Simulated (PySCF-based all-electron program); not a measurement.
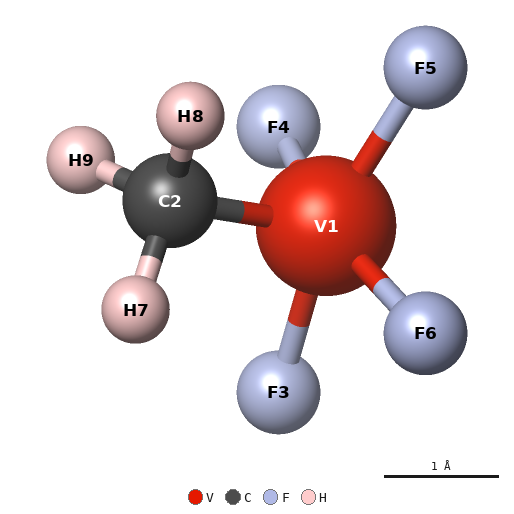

Source: calculation with PySCF-based all-electron program.

Orthographic view with a scale bar. Charge 0, singlet. Geometry: a fixed input geometry, not necessarily a minimum.

Write Cartesian coordinates in Å in the frame of the picture: x to the right, y up, z towards the viewer, origin at the mean of the atomic positions.

```xyz
9
CH3F4V
V    0.61  -0.10  -0.37
C   -0.76   0.12   0.47
F    0.19  -1.56  -1.19
F    0.19   0.77  -1.81
F    1.48   1.29   0.17
F    1.48  -1.04   0.78
H   -1.07  -0.83   0.92
H   -0.58   0.87   1.26
H   -1.55   0.48  -0.22
```
